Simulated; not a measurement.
# Superlattices: ZnCdTeSe by DFT and G0W0, part 4 of 4

How does the period move the gap in ZnCdTeSe, and do the levels of theory agree on it?

LDA, HSE06 and G0W0, plane waves, PAW. Known limits of the many-body steps: not at the basis limit; mesh may overstate the screening; no spin-orbit coupling; coarse k mesh.

So far. Step 16 (ZnCdTeSe, (CdSe)4(ZnTe)4 along [001]: HSE06): The gap stands +1.08 eV against LDA. Step 17 (ZnCdTeSe, (CdSe)4(ZnTe)4 along [001]: LDA+SOC): The gap stands −0.20 eV against LDA.

The structure was built from a prototype and need not be the compound's stable phase.

### 18. ZnCdTeSe, (CdSe)6(ZnTe)6 along [001]: LDA

This step: DFT, LDA, plane waves, PAW.

Contents of input.yaml:

```yaml
crystal:
  lattice:
    - [4.2478375931, 0.0, 0.0]
    - [0.0, 4.2401438653, 0.0]
    - [0.0, 0.0, 35.985138337]
  atoms:
    - { symbol: Cd, position: [0.0, 0.0, 0.0226118852] }
    - { symbol: Se, position: [0.5, 0.0, 0.0644216247] }
    - { symbol: Cd, position: [0.5, 0.5, 0.1064252126] }
    - { symbol: Se, position: [0.0, 0.5, 0.1480916816] }
    - { symbol: Cd, position: [0.0, 0.0, 0.1899950931] }
    - { symbol: Se, position: [0.5, 0.0, 0.2316818658] }
    - { symbol: Cd, position: [0.5, 0.5, 0.2735603776] }
    - { symbol: Se, position: [0.0, 0.5, 0.315252949] }
    - { symbol: Cd, position: [0.0, 0.0, 0.3571072774] }
    - { symbol: Se, position: [0.5, 0.0, 0.398806025] }
    - { symbol: Cd, position: [0.5, 0.5, 0.4406541805] }
    - { symbol: Se, position: [0.0, 0.5, 0.4826770121] }
    - { symbol: Zn, position: [0.0, 0.0, 0.5176786429] }
    - { symbol: Te, position: [0.5, 0.0, 0.5589277136] }
    - { symbol: Zn, position: [0.5, 0.5, 0.600428376] }
    - { symbol: Te, position: [0.0, 0.5, 0.6419168037] }
    - { symbol: Zn, position: [0.0, 0.0, 0.6835494672] }
    - { symbol: Te, position: [0.5, 0.0, 0.7250198857] }
    - { symbol: Zn, position: [0.5, 0.5, 0.7666761155] }
    - { symbol: Te, position: [0.0, 0.5, 0.8081461747] }
    - { symbol: Zn, position: [0.0, 0.0, 0.8498137304] }
    - { symbol: Te, position: [0.5, 0.0, 0.8912761849] }
    - { symbol: Zn, position: [0.5, 0.5, 0.9330214571] }
    - { symbol: Te, position: [0.0, 0.5, 0.9741084981] }
kpoints:
  mp_grid: { grid: [6, 6, 1] }
  band_path:
    path:
      - [[0.0, 0.0, 0.0], [0.5, 0.0, 0.0], [0.5, 0.5, 0.0], [0.0, 0.5, 0.0], [0.0, 0.0, 0.0], [0.0, 0.0, 0.5], [0.5, 0.0, 0.5], [0.5, 0.5, 0.5], [0.0, 0.5, 0.5], [0.0, 0.0, 0.5]]
      - [[0.5, 0.0, 0.0], [0.5, 0.0, 0.5]]
      - [[0.0, 0.5, 0.0], [0.0, 0.5, 0.5]]
      - [[0.5, 0.5, 0.0], [0.5, 0.5, 0.5]]
    npoints: 10
hamiltonian:
  xc: lda
scf:
  occupations: { method: fermi_dirac, width: 0.02 }
  n_extra_bands: 12
output:
  eigenvalues: true
  write_density: true
  write_potential: true
  elf: true
  volumetric_format: npy
```

Command:

```sh
> dft run input.yaml --threads 3 --pin off --max-ram 92160MiB --backend cuda --events-out ev --progress --plain --runs-dir out --devices 1 --max-vram 13GiB
```

Numbers of over 12 decimals in the logs are rounded to 6 here.

Log:

```text
[...]
GPUs: using 1 of 1 available (devices: 1).
[...]
GPU FFT provider: cuFFT
GPU libraries: cuBLAS 13.8.2, cuFFT 12.4.0, cuSOLVER 12.3.4
Crystal: 24 atoms, lattice volume = 648.144 Å³
Basis set: ecut = 420 eV, 12557 PW (Γ)
Bands: 204, of which v1, the nominal top of the filled ones, is band 192 counted from 1 (191 counted from 0)
Symmetry: 4 space group operations
[...]
k-points: 16 of 36
[...]
--- Band table (eV; the first three rows and the last of 16) ---
  k-point 0: bands = [... 188 lower, 7.4803, 7.5498, 7.7064, 7.7933, 8.1853, 9.0780, 9.3298, 9.8767, ... 8 higher]
  k-point 1: bands = [... 188 lower, 7.3431, 7.3730, 7.4625, 7.6211, 9.0517, 9.3604, 9.8713, 10.1289, ... 8 higher]
  k-point 2: bands = [... 188 lower, 6.9436, 6.9866, 7.1795, 7.3136, 9.5479, 9.6032, 9.8885, 9.9717, ... 8 higher]
  k-point 15: bands = [... 188 lower, 5.4078, 5.4141, 5.4170, 5.4600, 10.0543, 10.0563, 10.1470, 10.1757, ... 8 higher]
[key lines of the parts left out:]
SCF converged after 10 iterations
Free energy (F): -141458.846346 eV
Fermi energy:    7.990014 eV
```

Wall time 33 s (1 × NVIDIA H100 80GB HBM3 (shared by 6 runs) with 3 threads of AMD EPYC 7R13 (Zen 3), shared host); peak memory 1.8 GiB.

Numbers from this step:

```yaml
gap: 0.3920 eV
valence_top_at: Γ
conduction_bottom_at: Γ
least_direct_gap: 0.3920 eV
```

The gap is direct, at Γ.

Electronic bands along the path, in eV, zero at the top of the highest nominally filled band:

| point | band 189 | band 190 | band 191 | band 192 | band 193 | band 194 | band 195 | band 196 |
| --- | --- | --- | --- | --- | --- | --- | --- | --- |
| Γ | -0.31 | -0.24 | -0.09 | 0.00 | 0.39 | 1.28 | 1.54 | 2.08 |
| X | -0.98 | -0.98 | -0.96 | -0.47 | 1.62 | 1.72 | 2.08 | 2.15 |
| S | -2.39 | -2.38 | -2.38 | -2.33 | 2.26 | 2.26 | 2.35 | 2.38 |
| Y | -1.00 | -1.00 | -0.98 | -0.94 | 1.70 | 1.72 | 2.12 | 2.14 |
| Γ | -0.31 | -0.24 | -0.09 | 0.00 | 0.39 | 1.28 | 1.54 | 2.08 |
| Z | -0.35 | -0.30 | -0.09 | 0.00 | 0.57 | 1.03 | 1.86 | 2.01 |
| U | -0.98 | -0.98 | -0.96 | -0.47 | 1.65 | 1.79 | 1.92 | 1.93 |
| R | -2.39 | -2.39 | -2.38 | -2.34 | 2.31 | 2.31 | 2.36 | 2.39 |
| T | -1.00 | -1.00 | -0.98 | -0.94 | 1.76 | 1.80 | 1.88 | 1.91 |
| Z | -0.35 | -0.30 | -0.09 | 0.00 | 0.57 | 1.03 | 1.86 | 2.01 |
| jump to X | -0.98 | -0.98 | -0.96 | -0.47 | 1.62 | 1.72 | 2.08 | 2.15 |
| U | -0.98 | -0.98 | -0.96 | -0.47 | 1.65 | 1.79 | 1.92 | 1.93 |
| jump to Y | -1.00 | -1.00 | -0.98 | -0.94 | 1.70 | 1.72 | 2.12 | 2.14 |
| T | -1.00 | -1.00 | -0.98 | -0.94 | 1.76 | 1.80 | 1.88 | 1.91 |
| jump to S | -2.39 | -2.38 | -2.38 | -2.33 | 2.26 | 2.26 | 2.35 | 2.38 |
| R | -2.39 | -2.39 | -2.38 | -2.34 | 2.31 | 2.31 | 2.36 | 2.39 |

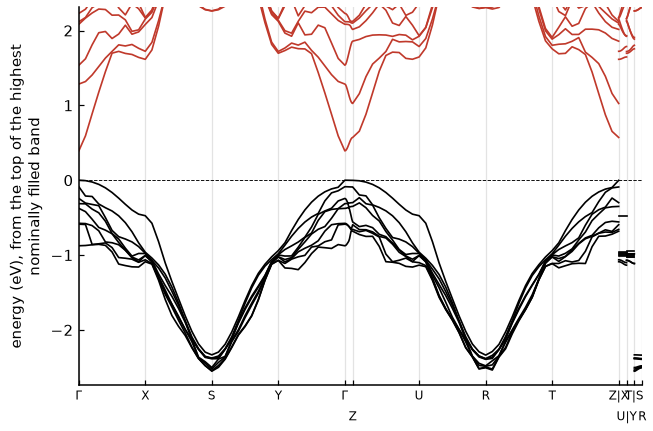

Electronic bands along the path; lines of filled and empty bands in two colours.

The cell holds 24 atoms: 6 Cd, 6 Se, 6 Zn and 6 Te. Its edges and angles: a = 4.248 Å, b = 4.240 Å, c = 35.985 Å, α = 90.0°, β = 90.0°, γ = 90.0°. It derives from CdSe. Regions: CdSe, 12 atoms (6 Cd and 6 Se); ZnTe, 12 atoms (6 Zn and 6 Te). The structure's axis is c.

The structure was relaxed with LDA.

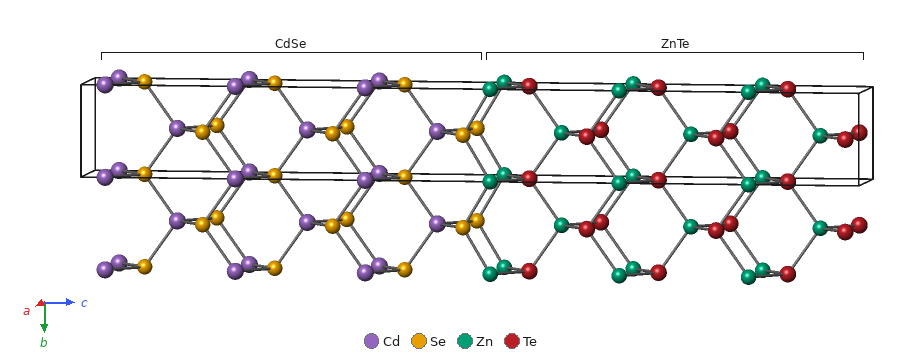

The cell of this member (cadmium purple, selenium orange, zinc teal, tellurium red). 1×2×1 cells are drawn. Some periodic images of atoms are drawn too.

### 19. The series together

Gaps in eV; G0W0 is the gap on the mesh, lowered by the amount that the mesh misses the start's edges, a rough step that assumes the same correction there; * marks bindings not settled in the k mesh.

| member | atoms | space group | LDA | HSE06 | spin-orbit change | G0W0 | exciton binding | GW time |
| --- | --- | --- | --- | --- | --- | --- | --- | --- |
| ZnCdTeSe, (CdSe)1(ZnTe)1 along [001] | 4 | Pmm2 | 0.48 | 1.64 | −0.16 | 1.26 | - | 42 s |
| ZnCdTeSe, (CdSe)2(ZnTe)2 along [001] | 8 | Pmm2 | 0.53 | 1.70 | −0.18 | 1.35 | - | 61 s |
| ZnCdTeSe, (CdSe)3(ZnTe)3 along [001] | 12 | Pmm2 | 0.51 | 1.64 | −0.19 | 1.33 | - | 3.4 min |
| ZnCdTeSe, (CdSe)4(ZnTe)4 along [001] | 16 | Pmm2 | 0.48 | 1.56 | −0.20 | 1.28 | - | 7.5 min |
| ZnCdTeSe, (CdSe)6(ZnTe)6 along [001] | 24 | Pmm2 | 0.39 | - | - | - | - | - |

Where the band-edge states of (CdSe)1(ZnTe)1 along [001] lie (the cut between layers is rough, so equal layers can differ by a few per cent):

Share of the window's density in each layer, cut midway between layers. Edge layer shares, by row:

```csv
states,window from the valence top (eV),CdSe,ZnTe
valence edge,-0.08 to 0,0.331,0.669
conduction edge,0.43 to 0.56,0.648,0.352
```

Where the band-edge states of (CdSe)2(ZnTe)2 along [001] lie (the cut between layers is rough, so equal layers can differ by a few per cent):

Share of the window's density in each layer, cut midway between layers. Edge layer shares, by row:

| states | window from the valence top (eV) | CdSe | ZnTe |
| --- | --- | --- | --- |
| valence edge | -0.08 to 0 | 0.27 | 0.73 |
| conduction edge | 0.48 to 0.61 | 0.61 | 0.39 |

Where the band-edge states of (CdSe)3(ZnTe)3 along [001] lie (the cut between layers is rough, so equal layers can differ by a few per cent):

Share of the window's density in each layer, cut midway between layers. Edge layer shares, by row:

```csv
states,window from the valence top (eV),CdSe,ZnTe
valence edge,-0.08 to 0,0.204,0.796
conduction edge,0.46 to 0.59,0.631,0.369
```

Where the band-edge states of (CdSe)4(ZnTe)4 along [001] lie (the cut between layers is rough, so equal layers can differ by a few per cent):

Share of the window's density in each layer, cut midway between layers. Edge layer shares, by row:

```
         states  window from the valence top (eV)   CdSe   ZnTe
   valence edge                        -0.08 to 0  0.164  0.836
conduction edge                      0.43 to 0.56  0.668  0.332
```

Where the band-edge states of (CdSe)6(ZnTe)6 along [001] lie (the cut between layers is rough, so equal layers can differ by a few per cent):

Share of the window's density in each layer, cut midway between layers. Edge layer shares, by row:

```csv
states,window from the valence top (eV),CdSe,ZnTe
valence edge,-0.08 to 0,0.126,0.874
conduction edge,0.34 to 0.47,0.737,0.263
```

### 20. Summary of results

- ZnCdTeSe, (CdSe)1(ZnTe)1 along [001]: LDA 0.48, HSE06 1.64, G0W0 1.26 eV
- ZnCdTeSe, (CdSe)2(ZnTe)2 along [001]: LDA 0.53, HSE06 1.70, G0W0 1.35 eV
- ZnCdTeSe, (CdSe)3(ZnTe)3 along [001]: LDA 0.51, HSE06 1.64, G0W0 1.33 eV
- ZnCdTeSe, (CdSe)4(ZnTe)4 along [001]: LDA 0.48, HSE06 1.56, G0W0 1.28 eV
- ZnCdTeSe, (CdSe)6(ZnTe)6 along [001]: LDA 0.39 eV

In words: G0W0 lies −0.38 to −0.28 eV from HSE06 over the members, a nearly fixed distance. The G0W0 correction on the mesh lies between +0.79 and +0.83 eV for the least gap; direct gaps can shift otherwise. No sound G0W0 result stands for (CdSe)6(ZnTe)6 along [001]: the run was not made, did not end or was set aside. The structures are generated and relaxed with symmetry kept; the mixed members are model cells. Bands and cutoff are finite, so the gap is not at the basis limit. The miss can reach some tenths of an eV and take either sign; the mesh is an error of its own. For (CdSe)1(ZnTe)1 along [001]: the 4×4×4 mesh is coarse for this cell (its supercell is 17 Å along the shortest edge). The RPA ε∞ on it, from the LDA start, is 15.63, 24.55 and 41.69; such meshes misread the long-range screening, most where the gap is narrow. For (CdSe)1(ZnTe)1 along [001]: the RPA ε∞ on this mesh reaches over 25; with a narrow direct gap a coarse mesh can overstate it, and the correction is then too small. The many-body steps are scalar-relativistic: spin-orbit coupling is not in them. For (CdSe)2(ZnTe)2 along [001]: the 4×4×2 mesh is coarse for this cell (its supercell is 17 Å along the shortest edge). The RPA ε∞ on it, from the LDA start, is 17.01, 23.81 and 33.88; such meshes misread the long-range screening, most where the gap is narrow. For (CdSe)3(ZnTe)3 along [001]: the 4×4×2 mesh is coarse for this cell (its supercell is 17 Å along the shortest edge). The RPA ε∞ on it, from the LDA start, is 14.11, 19.85 and 25.78; such meshes misread the long-range screening, most where the gap is narrow. For (CdSe)4(ZnTe)4 along [001]: the 4×4×2 mesh is coarse for this cell (its supercell is 17 Å along the shortest edge). The RPA ε∞ on it, from the LDA start, is 13.14, 18.40 and 22.67; such meshes misread the long-range screening, most where the gap is narrow.

[Paths, hosts, dates, memory and timing lines, banners, echoed tables and standing remarks are left out of the program output.]

[Logs are printed without paths, hosts, clocks, repeated set-up lines and the standing remarks that a program may print on its own settings, such as how far it seeks lower states.]

[Runs of the session that timed out or met a known fault of the program may be left out.]

[Cells called generated may have been cut or substituted from an entry of the Crystallography Open Database or the Materials Project.]

[Hosts, paths, dates, database ids (printed as entryN), source tags and the programs' standing remarks are cut or masked in the printed files.]
